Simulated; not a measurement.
# States across Zr/SiC/Zr

The density of states of Zr/SiC/Zr, layer by layer along the current (PBE). Dotted lines bound the barrier, the dashed one is the Fermi level; the scale's end colour stands for higher values too. The parts are Zr hcp (0001), SiC wurtzite (0001) and Zr hcp (0001). To fit on one net, parts of the stack are strained in the plane by up to 4.3 %. The stack stands between vacuum, so its outermost layers are free surfaces.

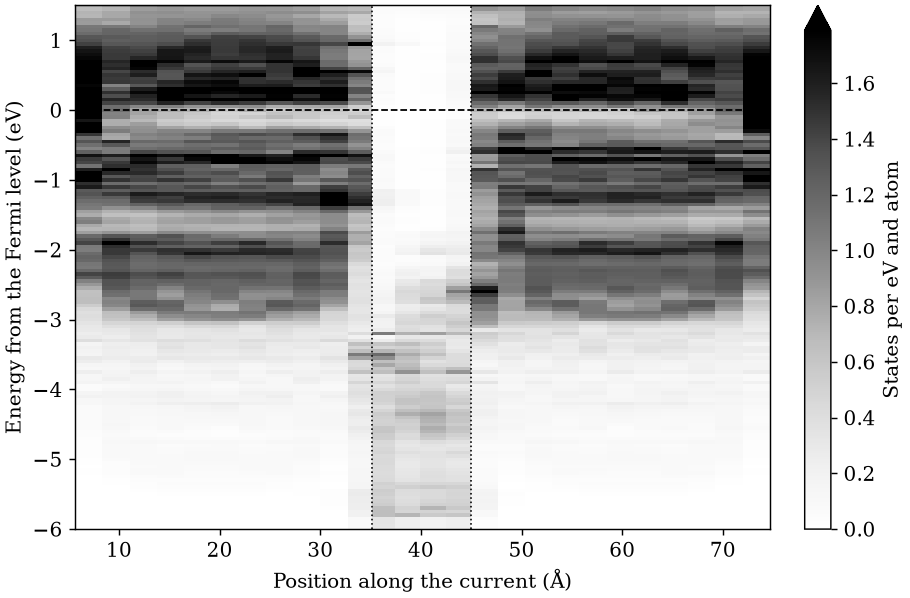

Within 0.15 eV of the Fermi level the layers inside the left electrode have 0.77 to 1.2 states per eV and atom and those inside the right one 0.68 to 1.1; the barrier's first layer has 0.028 (C/Si), its last one 0.052 (C/Si), and those between them 0.0095 to 0.013. Only some of the empty bands were computed, so the map stops below the last of them and may lack states near its top.

The run (SCF, transmission and DOS, PBE, Zr11Si2C2, 30 atoms, k-mesh 12×12×1, cutoff 420 eV) took 4.8 min on 4 threads of Arm Neoverse V1, shared host.
